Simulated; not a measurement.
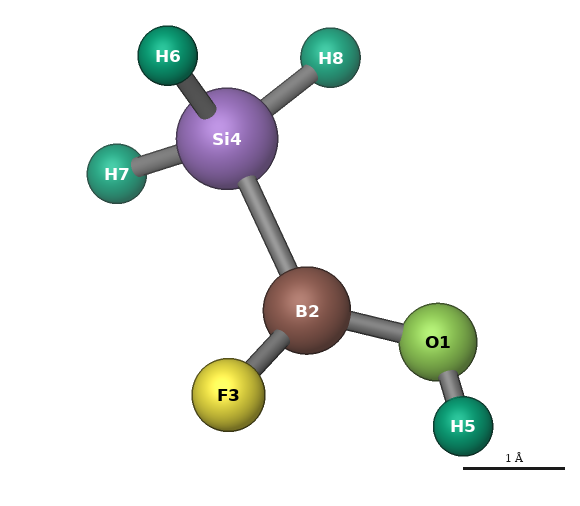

Atoms carry their numbers in the input. The computed structure is the end point of a PBE0-D4/def2-TZVP optimisation. No frequency run is at hand to confirm it as a minimum.

What are the angles B2–O1–H5, O1–B2–F3, O1–B2–Si4, F3–B2–Si4, B2–Si4–H6, B2–Si4–H8, H6–Si4–H7, H6–Si4–H8?

| angle | degrees |
| --- | --- |
| B2–O1–H5 | 113.3 |
| O1–B2–F3 | 118.7 |
| O1–B2–Si4 | 121.5 |
| F3–B2–Si4 | 119.9 |
| B2–Si4–H6 | 109.7 |
| B2–Si4–H8 | 111.7 |
| H6–Si4–H7 | 107.9 |
| H6–Si4–H8 | 109.0 |

Timing: the PBE0-D4/def2-TZVP run behind this (8 atoms in its input) took 18 s of wall time on 2 threads of Arm Neoverse V2. The host was shared with other jobs. The program was a development build.
